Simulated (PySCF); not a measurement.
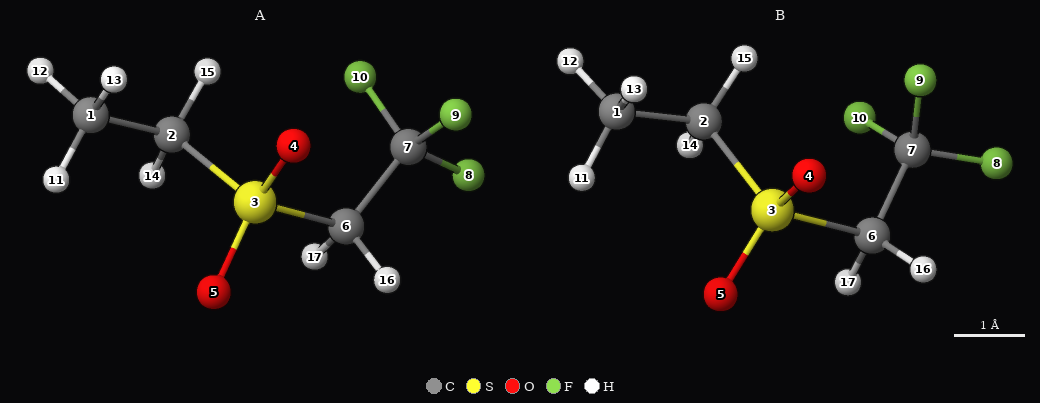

Two geometries of C₄H₇F₃O₂S, drawn at one scale. One is the start of a relaxation, the other its converged end. A ball-and-stick model, seen at a tilt.

Theory: PBE0-D3(BJ)/def2-SVP geometry optimisation, gas phase in PySCF. 

Q: Which of the two is the end point?

A: Structure A is the relaxed one. The start comes from GFN2-xTB. The atom that moves furthest after the best rigid fit is F9 (0.99 Å). By element the largest moves are F 0.99 Å, H 0.52 Å, O 0.47 Å, C 0.28 Å, S 0.12 Å. Near-neighbour distances that change, for instance: S3–C6 1.867 → 1.810 Å, S3–O4 1.429 → 1.458 Å, C2–S3 1.817 → 1.796 Å, C7–F9 1.337 → 1.323 Å. Among the angles between lasting bonds that change: S3–C6–C7 112.3° → 117.0°, C6–C7–F8 112.9° → 109.4°, O4–S3–O5 118.1° → 121.0°. Among other motions, groups turn about S3–C6 by about 30°, C6–C7 by about 20°. The energy falls by 4.72 kcal/mol in 12 geometry steps. The largest force component goes from 2 to 0.011 eV/Å. The run took about 6 core-minutes on a shared host.
